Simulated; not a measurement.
## C3H5ClSi: nudged elastic band

- system: C3H5ClSi, SMILES C=C=C([SiH3])Cl
- method: RKS PBE0-D4/def2-SVP

One setting was made poor on purpose. It belongs to a series of runs on one base structure; here: band between the two ends. Figures and captions count atoms from 1; the log counts them from 0 in places.

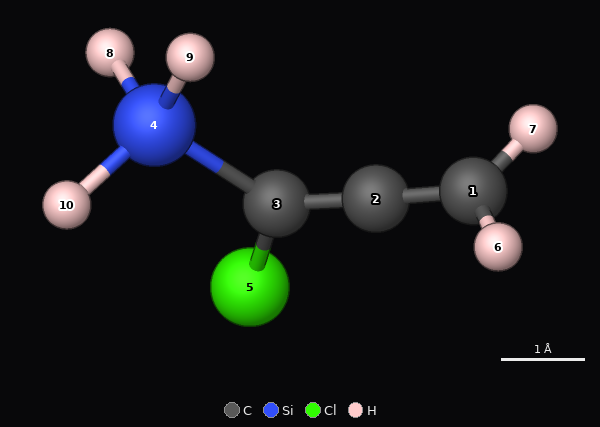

Figure 1. The starting structure (ball-and-stick view, seen at a tilt; atoms are numbered from 1 in the order of the input). Bond lengths as drawn: C–C 1.31 Å, C–Cl 1.76 Å, C–H 1.10 Å, C–Si 1.88 Å and H–Si 1.49 Å.

**Results in brief**

| quantity | value |
| --- | --- |
| outcome | converged |
| highest image above the start | 0.077 eV |
| highest image above the end | 0.077 eV |
| hardware | 2 threads of AMD EPYC (Zen 5), 16 GiB of memory available, shared host |
| wall time | 1.9 min (CPU time 3.7 min) |
| peak memory | 0.27 GiB |

A deliberately poor setting: loose force. Whether the highest image is a saddle point, and of what order, was not checked.

**The input**
```yaml
crystal:
  periodic: [false, false, false]
  atoms:
    - { symbol: C, position_ang: [-0.912166, 1.992427, -0.485772] }
    - { symbol: C, position_ang: [-0.383368, 0.800564, -0.581378] }
    - { symbol: C, position_ang: [0.150748, -0.394651, -0.624494] }
    - { symbol: Si, position_ang: [0.666474, -1.37441, 0.894275] }
    - { symbol: Cl, position_ang: [0.43835, -1.197361, -2.158919] }
    - { symbol: H, position_ang: [-0.286597, 2.89181, -0.487279] }
    - { symbol: H, position_ang: [-1.996503, 2.127366, -0.407039] }
    - { symbol: H, position_ang: [-0.072032, -2.670831, 0.916087] }
    - { symbol: H, position_ang: [0.347012, -0.574608, 2.111715] }
    - { symbol: H, position_ang: [2.131182, -1.651507, 0.825705] }
basis:
  gaussian: { orbitals: def2-SVP }
hamiltonian:
  xc: pbe0
  dispersion: d4
neb:
  order_check: false
  images: 7
  f_tol: 0.2
  max_iterations: 60
  final_atoms:
    - { symbol: C, position_ang: [-1.1849502, 1.82718329, -0.54434851] }
    - { symbol: C, position_ang: [-0.34931981, 0.82209689, -0.57324281] }
    - { symbol: C, position_ang: [0.47182382, -0.19824777, -0.55457349] }
    - { symbol: Si, position_ang: [0.64616841, -1.38764875, 0.89014466] }
    - { symbol: Cl, position_ang: [1.50640553, -0.54562006, -1.92924782] }
    - { symbol: H, position_ang: [-0.87798146, 2.80931796, -0.16832183] }
    - { symbol: H, position_ang: [-2.21512188, 1.71835064, -0.90092254] }
    - { symbol: H, position_ang: [-0.27795756, -0.95899375, 1.97920851] }
    - { symbol: H, position_ang: [2.05869737, -1.37083953, 1.37077929] }
    - { symbol: H, position_ang: [0.30533577, -2.76679993, 0.43342553] }
  initial_path:
    images:
      - { positions_ang: [[-0.912166, 1.992427, -0.485772], [-0.383368, 0.800564, -0.581378], [0.150748, -0.394651, -0.624494], [0.666474, -1.37441, 0.894275], [0.43835, -1.197361, -2.158919], [-0.286597, 2.89181, -0.487279], [-1.996503, 2.127366, -0.407039], [-0.072032, -2.670831, 0.916087], [0.347012, -0.574608, 2.111715], [2.131182, -1.651507, 0.825705]] }
      - { positions_ang: [[-0.83443096, 1.99172879, -0.49874348], [-0.38501695, 0.79075051, -0.57072381], [0.07224229, -0.42294363, -0.60826], [0.66293257, -1.35705099, 0.89979461], [0.2030242, -1.22624399, -2.13330327], [-0.25842669, 2.84585566, -0.68347712], [-1.83287517, 2.21067768, -0.26937204], [0.4704678, -2.37380601, 0.852606], [0.27226519, -1.1162699, 1.8564265], [1.71291773, -1.39389912, 1.15795361]] }
      - { positions_ang: [[-0.75669592, 1.99103059, -0.51171497], [-0.3866659, 0.78093702, -0.56006961], [-0.00626342, -0.45123626, -0.592026], [0.65939114, -1.33969198, 0.90531422], [-0.03230161, -1.25512697, -2.10768754], [-0.23025639, 2.79990132, -0.87967525], [-1.66924734, 2.29398936, -0.13170507], [1.0129676, -2.07678102, 0.789125], [0.19751837, -1.6579318, 1.601138], [1.29465346, -1.13629124, 1.49020222]] }
      - { positions_ang: [[-0.67896089, 1.99033238, -0.52468645], [-0.38831485, 0.77112353, -0.54941542], [-0.08476912, -0.4795289, -0.575792], [0.6558497, -1.32233296, 0.91083383], [-0.26762741, -1.28400996, -2.0820718], [-0.20208608, 2.75394698, -1.07587337], [-1.50561951, 2.37730103, 0.00596189], [1.5554674, -1.77975603, 0.72564401], [0.12277156, -2.19959371, 1.3458495], [0.8763892, -0.87868336, 1.82245083]] }
      - { positions_ang: [[-0.60122585, 1.98963418, -0.53765794], [-0.3899638, 0.76131004, -0.53876122], [-0.16327483, -0.50782153, -0.559558], [0.65230827, -1.30497395, 0.91635344], [-0.50295322, -1.31289295, -2.05645607], [-0.17391578, 2.70799264, -1.2720715], [-1.34199167, 2.46061271, 0.14362885], [2.0979672, -1.48273105, 0.66216301], [0.04802475, -2.74125561, 1.090561], [0.45812493, -0.62107548, 2.15469944]] }
      - { positions_ang: [[-0.74715694, 1.94902146, -0.53933058], [-0.3798028, 0.77650675, -0.54738162], [-0.00450017, -0.43042809, -0.55831187], [0.65077331, -1.32564265, 0.90980125], [-0.00061353, -1.12107473, -2.02465401], [-0.3499322, 2.73332397, -0.99613408], [-1.56027423, 2.27504719, -0.117509], [1.50398601, -1.35179672, 0.99142438], [0.5506929, -2.39865159, 1.16061557], [0.41992764, -1.15750659, 1.72438096]] }
      - { positions_ang: [[-0.89308802, 1.90840873, -0.54100322], [-0.36964181, 0.79170346, -0.55600202], [0.1542745, -0.35303465, -0.55706575], [0.64923834, -1.34631135, 0.90324905], [0.50172616, -0.9292565, -1.99285194], [-0.52594862, 2.7586553, -0.72019666], [-1.77855678, 2.08948167, -0.37864684], [0.91000482, -1.2208624, 1.32068576], [1.05336106, -2.05604757, 1.23067014], [0.38173035, -1.6939377, 1.29406248]] }
      - { positions_ang: [[-1.03901911, 1.86779601, -0.54267586], [-0.35948081, 0.80690018, -0.56462241], [0.31304916, -0.27564121, -0.55581962], [0.64770338, -1.36698005, 0.89669686], [1.00406585, -0.73743828, -1.96104988], [-0.70196504, 2.78398663, -0.44425925], [-1.99683933, 1.90391616, -0.63978469], [0.31602363, -1.08992807, 1.64994713], [1.55602922, -1.71344355, 1.30072471], [0.34353306, -2.23036881, 0.863744]] }
      - { positions_ang: [[-1.1849502, 1.82718329, -0.54434851], [-0.34931981, 0.82209689, -0.57324281], [0.47182382, -0.19824777, -0.55457349], [0.64616841, -1.38764875, 0.89014466], [1.50640553, -0.54562006, -1.92924782], [-0.87798146, 2.80931796, -0.16832183], [-2.21512188, 1.71835064, -0.90092254], [-0.27795756, -0.95899375, 1.97920851], [2.05869737, -1.37083953, 1.37077929], [0.30533577, -2.76679993, 0.43342553]] }
```

Command:
```bash
dft run input.yaml --threads 2 --pin off --max-ram 3072MiB --backend cpu --events-out ev --progress --plain --runs-dir out
```

**The program's output**
```
Engine: dft, x86_64-unknown-linux-gnu
Functional definition: PBE0
  parameter a = 0.25
  parameter kappa = 0.804
  parameter beta = 0.06672455060314922
  exchange = (1 - a)*pbe_x(kappa = kappa, mu = beta*pi^2/3) + a*exact_x
  correlation = pbe_c(beta = beta)
1120 factors; integrals over basis functions are off by at most 2.9e-4 eV
mean field evaluation 1: about -23566.5656 eV, gradient 3.8e1 eV
mean field evaluation 2: about -23564.7546 eV, gradient 4.5e1 eV
mean field evaluation 4: about -23570.6194 eV, gradient 4.2e0 eV
mean field evaluation 8: about -23570.6843 eV, gradient 7.7e-2 eV
mean field -23570.68432027 eV, -866.2066719862 hartree, gradient 4.0e-5 eV, S^2 0.000000; 0 other end points of the search recorded, 0 dependent functions left out
the calculation of the forces begins
reference -23570.68434786 eV, -866.2066730002 hartree; 27, 27 occupied and 76, 76 virtual orbitals, 1120 factors
1120 factors; integrals over basis functions are off by at most 5.8e-4 eV
mean field evaluation 16: about -23566.5675 eV, gradient 3.8e1 eV
mean field -23570.68433176 eV, -866.2066724085 hartree, gradient 4.0e-5 eV, S^2 0.000000; 0 other end points of the search recorded, 0 dependent functions left out
[... from here on the field's lines of each further geometry are left out, up to the last ...]
NEB iter   1: max|band force component| = 3.579e2 eV/Å  barrier→ = 116.2689 eV  barrier← = 116.2689 eV  Δτ_max = 0.1966 Å  (237 SCF iters)
NEB iter   2: max|band force component| = 1.608e2 eV/Å  barrier→ = 52.7203 eV  barrier← = 52.7203 eV  Δτ_max = 0.2000 Å  (241 SCF iters)
NEB iter   3: max|band force component| = 8.153e1 eV/Å  barrier→ = 26.6041 eV  barrier← = 26.6041 eV  Δτ_max = 0.1963 Å  (229 SCF iters)
NEB iter   4: max|band force component| = 3.608e1 eV/Å  barrier→ = 12.5634 eV  barrier← = 12.5634 eV  Δτ_max = 0.1987 Å  (219 SCF iters)
NEB iter   5: max|band force component| = 1.539e1 eV/Å  barrier→ = 5.8709 eV  barrier← = 5.8709 eV  Δτ_max = 0.1991 Å  (218 SCF iters)
NEB iter   6: max|band force component| = 1.450e1 eV/Å  barrier→ = 2.5865 eV  barrier← = 2.5865 eV  Δτ_max = 0.1016 Å  (218 SCF iters)
NEB iter   7: max|band force component| = 3.085e0 eV/Å  barrier→ = 1.7518 eV  barrier← = 1.7518 eV  Δτ_max = 0.1975 Å  (214 SCF iters)
NEB iter   8: max|band force component| = 2.435e0 eV/Å  barrier→ = 0.9203 eV  barrier← = 0.9203 eV  Δτ_max = 0.2000 Å  (218 SCF iters)
NEB iter   9: max|band force component| = 1.021e0 eV/Å  barrier→ = 0.2261 eV  barrier← = 0.2261 eV  Δτ_max = 0.0812 Å  (216 SCF iters)
NEB iter  10: max|band force component| = 7.295e-1 eV/Å  barrier→ = 0.1272 eV  barrier← = 0.1272 eV  Δτ_max = 0.0964 Å  (214 SCF iters)
NEB iter  11: max|band force component| = 4.346e-1 eV/Å  barrier→ = 0.0943 eV  barrier← = 0.0943 eV  CI = image 6  Δτ_max = 0.0388 Å  (211 SCF iters)
NEB iter  12: max|band force component| = 2.502e-1 eV/Å  barrier→ = 0.0835 eV  barrier← = 0.0835 eV  CI = image 6  Δτ_max = 0.2000 Å  (197 SCF iters)
NEB iter  13: max|band force component| = 3.313e0 eV/Å  barrier→ = 0.6038 eV  barrier← = 0.6038 eV  CI = image 5  Δτ_max = 0.1017 Å  (195 SCF iters)
NEB iter  14: max|band force component| = 1.692e0 eV/Å  barrier→ = 0.4787 eV  barrier← = 0.4787 eV  CI = image 5  Δτ_max = 0.1948 Å  (207 SCF iters)
NEB iter  15: max|band force component| = 5.054e-1 eV/Å  barrier→ = 0.0781 eV  barrier← = 0.0781 eV  CI = image 2  Δτ_max = 0.1557 Å  (216 SCF iters)
NEB iter  16: max|band force component| = 7.159e-1 eV/Å  barrier→ = 0.0774 eV  barrier← = 0.0774 eV  CI = image 6  Δτ_max = 0.0779 Å  (220 SCF iters)
the calculation of the forces begins
reference -23570.64418098 eV, -866.2051968947 hartree; 27, 27 occupied and 76, 76 virtual orbitals, 1120 factors
1120 factors; integrals over basis functions are off by at most 2.9e-4 eV
mean field evaluation 1024: about -23570.5836 eV, gradient 2.9e-1 eV
mean field -23570.60780707 eV, -866.2038601779 hartree, gradient 8.3e-6 eV, S^2 0.000000; 1 other end points of the search recorded, 0 dependent functions left out
the calculation of the forces begins
reference -23570.60783493 eV, -866.2038612017 hartree; 27, 27 occupied and 76, 76 virtual orbitals, 1120 factors
NEB iter  17: max|band force component| = 1.413e-1 eV/Å  barrier→ = 0.0768 eV  barrier← = 0.0768 eV  CI = image 6  Δτ_max = 0.0000 Å  (404 SCF iters)
```

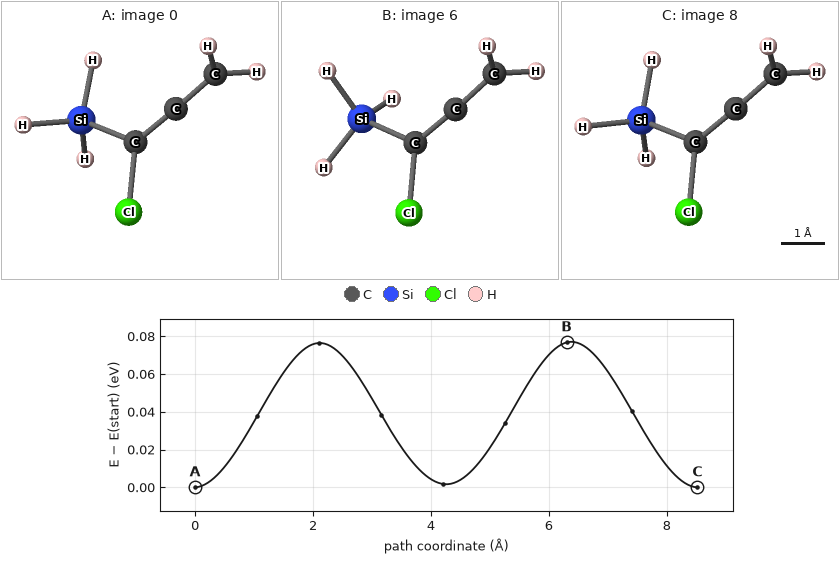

Figure 2. Images of the last band (counted from 0; ball-and-stick, seen at a tilt) above the energy along the path; the line is a cubic interpolation that uses the forces. The highest image is number 6, 0.077 eV above the start and 0.077 eV above the end (the climbing image); start and end have the same energy. The path is 8.52 Å long. The band converged in 17 iterations.

```
Total energy: -23570.81449959 eV, -866.2114559879 hartree
Atom 0 at    -0.958850     1.936567    -0.511188 Å, force     0.003612    -0.003723    -0.121150 eV/Å
Atom 1 at    -0.380078     0.768519    -0.617438 Å, force     0.008102     0.003252     0.030386 eV/Å
Atom 2 at     0.207731    -0.401284    -0.648521 Å, force     0.018828    -0.054529    -0.098790 eV/Å
Atom 3 at     0.664899    -1.340391     0.923264 Å, force     0.007185    -0.003844     0.073802 eV/Å
Atom 4 at     0.613984    -1.155269    -2.183328 Å, force    -0.023854     0.048822     0.064787 eV/Å
Atom 5 at    -0.368579     2.858781    -0.478404 Å, force     0.005639     0.008180     0.046502 eV/Å
Atom 6 at    -2.049846     2.031785    -0.500318 Å, force    -0.016713    -0.004685     0.038363 eV/Å
Atom 7 at     1.654919    -0.546245     1.712367 Å, force    -0.006374    -0.020421    -0.014535 eV/Å
Atom 8 at     1.255171    -2.656859     0.546741 Å, force    -0.018088     0.026253    -0.000686 eV/Å
Atom 9 at    -0.556252    -1.546807     1.759725 Å, force     0.021664     0.000694    -0.018679 eV/Å
Dipole moment:    -0.122408     0.239342     0.218118 e Å
this run last wrote the band of iteration 17 to [file]
```

**The last band as extended XYZ (Å, eV, eV/Å)**
```
10
Properties=species:S:1:pos:R:3:forces:R:3 image=0 energy=-23570.89127
C    -0.9122    1.9924   -0.4858   -0.0007  -0.0002   0.0001
C    -0.3834    0.8006   -0.5814    0.0007   0.0013   0.0002
C     0.1507   -0.3947   -0.6245   -0.0004  -0.0006   0.0002
Si    0.6665   -1.3744    0.8943   -0.0007  -0.0002  -0.0006
Cl    0.4384   -1.1974   -2.1589    0.0016   0.0007   0.0007
H    -0.2866    2.8918   -0.4873   -0.0007   0.0002  -0.0012
H    -1.9965    2.1274   -0.4070    0.0001  -0.0003   0.0006
H    -0.0720   -2.6708    0.9161   -0.0008   0.0001   0.0005
H     0.3470   -0.5746    2.1117    0.0009   0.0001   0.0001
H     2.1312   -1.6515    0.8257    0.0001  -0.0011  -0.0006
10
Properties=species:S:1:pos:R:3:forces:R:3 image=1 energy=-23570.85357
C    -0.8354    2.0166   -0.4891    0.0021   0.0084   0.0543
C    -0.4052    0.7852   -0.5796   -0.0261  -0.0031  -0.0224
C     0.0409   -0.4455   -0.6251    0.0173   0.0001  -0.0143
Si    0.6639   -1.3743    0.8908   -0.0016  -0.0164   0.0252
Cl    0.1685   -1.2897   -2.1585    0.0258   0.0078   0.0035
H    -0.1434    2.8631   -0.5626   -0.0058  -0.0051  -0.0088
H    -1.8957    2.2412   -0.3292   -0.0068  -0.0094  -0.0180
H     0.4458   -2.8362    0.6865   -0.0203   0.0341   0.0133
H    -0.0803   -0.8972    2.0939    0.0298   0.0108  -0.0147
H     2.1240   -1.1143    1.0758   -0.0144  -0.0271  -0.0181
10
Properties=species:S:1:pos:R:3:forces:R:3 image=2 energy=-23570.81479
C    -0.8044    2.0117   -0.4720    0.0101  -0.0484   0.0290
C    -0.3934    0.7769   -0.6003   -0.0047  -0.0007   0.0084
C     0.0314   -0.4606   -0.6538    0.0174  -0.0011  -0.0451
Si    0.6688   -1.3576    0.8802   -0.0156   0.0215   0.0148
Cl    0.0370   -1.3349   -2.1738   -0.0041  -0.0018   0.0178
H    -0.1132    2.8520   -0.5927   -0.0036   0.0389  -0.0107
H    -1.8502    2.2343   -0.2362   -0.0208   0.0371  -0.0141
H     1.0728   -2.7348    0.4940    0.0153  -0.0601  -0.0163
H    -0.4057   -1.4134    1.9141   -0.0105   0.0007   0.0098
H     1.8399   -0.6248    1.4434    0.0165   0.0138   0.0064
10
Properties=species:S:1:pos:R:3:forces:R:3 image=3 energy=-23570.85270
C    -0.7998    2.0286   -0.4847   -0.0009   0.0069  -0.0067
C    -0.3820    0.7938   -0.5854    0.0155   0.0053   0.0016
C     0.0386   -0.4459   -0.6283   -0.0146  -0.0112  -0.0178
Si    0.6918   -1.3646    0.8810    0.0134   0.0013   0.0055
Cl   -0.0705   -1.3721   -2.1149   -0.0187  -0.0083   0.0137
H    -0.1329    2.8754   -0.6788    0.0122   0.0031  -0.0064
H    -1.8373    2.2517   -0.2117    0.0037   0.0041   0.0102
H     1.6605   -2.4056    0.4336    0.0153   0.0229  -0.0010
H    -0.4420   -2.0211    1.5968   -0.0016  -0.0295  -0.0080
H     1.3567   -0.3914    1.7955   -0.0244   0.0054   0.0089
10
Properties=species:S:1:pos:R:3:forces:R:3 image=4 energy=-23570.88948
C    -0.7443    2.0566   -0.5094    0.0160  -0.1408  -0.0430
C    -0.4248    0.7889   -0.5792    0.0914   0.1194   0.0663
C    -0.0608   -0.4699   -0.5848   -0.0744   0.0134  -0.0817
Si    0.6927   -1.3669    0.8834   -0.0305  -0.0155   0.0810
Cl   -0.2708   -1.4569   -2.0239    0.0164   0.0117   0.0220
H    -0.0253    2.8423   -0.7640    0.0279  -0.0135  -0.0270
H    -1.7466    2.3715   -0.2068   -0.0706   0.0144   0.0448
H     2.0212   -1.9204    0.4892   -0.0026   0.0070  -0.0016
H    -0.2036   -2.4946    1.2843    0.0337   0.0368  -0.0157
H     0.8455   -0.4018    2.0140   -0.0072  -0.0328  -0.0450
10
Properties=species:S:1:pos:R:3:forces:R:3 image=5 energy=-23570.85737
C    -0.8079    2.0254   -0.5346    0.0444  -0.0500   0.0795
C    -0.4298    0.7737   -0.5783   -0.0560   0.0584  -0.0429
C    -0.0312   -0.4732   -0.5910    0.0670  -0.0804  -0.0150
Si    0.6905   -1.3559    0.9113   -0.0646  -0.0447  -0.0295
Cl   -0.0519   -1.3981   -2.0861    0.0074   0.0283   0.0488
H    -0.0931    2.8343   -0.7226   -0.0119   0.0073   0.0038
H    -1.8395    2.3020   -0.2939   -0.0287   0.0025  -0.0366
H     2.1736   -1.1943    0.9193    0.0286  -0.0224  -0.0111
H     0.3546   -2.8106    0.8274   -0.0086   0.0937   0.0177
H     0.1177   -0.7544    2.1514    0.0224   0.0073  -0.0147
10
Properties=species:S:1:pos:R:3:forces:R:3 image=6 energy=-23570.81447
C    -0.9588    1.9366   -0.5112    0.0036  -0.0037  -0.1211
C    -0.3801    0.7685   -0.6174    0.0081   0.0033   0.0304
C     0.2077   -0.4013   -0.6485    0.0188  -0.0545  -0.0988
Si    0.6649   -1.3404    0.9233    0.0072  -0.0038   0.0738
Cl    0.6140   -1.1553   -2.1833   -0.0239   0.0488   0.0648
H    -0.3686    2.8588   -0.4784    0.0056   0.0082   0.0465
H    -2.0498    2.0318   -0.5003   -0.0167  -0.0047   0.0384
H     1.6549   -0.5462    1.7124   -0.0064  -0.0204  -0.0145
H     1.2552   -2.6569    0.5467   -0.0181   0.0263  -0.0007
H    -0.5563   -1.5468    1.7597    0.0217   0.0007  -0.0187
10
Properties=species:S:1:pos:R:3:forces:R:3 image=7 energy=-23570.85095
C    -1.1134    1.8565   -0.5516    0.0344  -0.0144   0.0078
C    -0.3209    0.8172   -0.5976   -0.0259  -0.0095   0.0209
C     0.4403   -0.2488   -0.5884    0.0185  -0.0062  -0.0134
Si    0.6415   -1.3614    0.9198   -0.0085   0.0019   0.0146
Cl    1.2766   -0.7598   -2.0441   -0.0212  -0.0136  -0.0050
H    -0.7363    2.8494   -0.2841   -0.0024   0.0133  -0.0093
H    -2.1795    1.7598   -0.7856    0.0003   0.0175   0.0065
H     0.5281   -0.5353    2.1583   -0.0249  -0.0130  -0.0216
H     1.9755   -2.0241    0.8546   -0.0012   0.0273   0.0134
H    -0.4288   -2.4047    0.9218    0.0310  -0.0034  -0.0138
10
Properties=species:S:1:pos:R:3:forces:R:3 image=8 energy=-23570.89128
C    -1.1849    1.8272   -0.5443    0.0009  -0.0001   0.0001
C    -0.3493    0.8221   -0.5732   -0.0005  -0.0006   0.0014
C     0.4718   -0.1982   -0.5546   -0.0041   0.0029   0.0022
Si    0.6462   -1.3876    0.8901    0.0003   0.0003  -0.0014
Cl    1.5064   -0.5456   -1.9292    0.0036  -0.0019  -0.0055
H    -0.8780    2.8093   -0.1683   -0.0004  -0.0001  -0.0003
H    -2.2151    1.7184   -0.9009    0.0004   0.0006   0.0007
H    -0.2780   -0.9590    1.9792   -0.0008  -0.0004   0.0000
H     2.0587   -1.3708    1.3708    0.0000   0.0002   0.0018
H     0.3053   -2.7668    0.4334    0.0007  -0.0009   0.0010
```
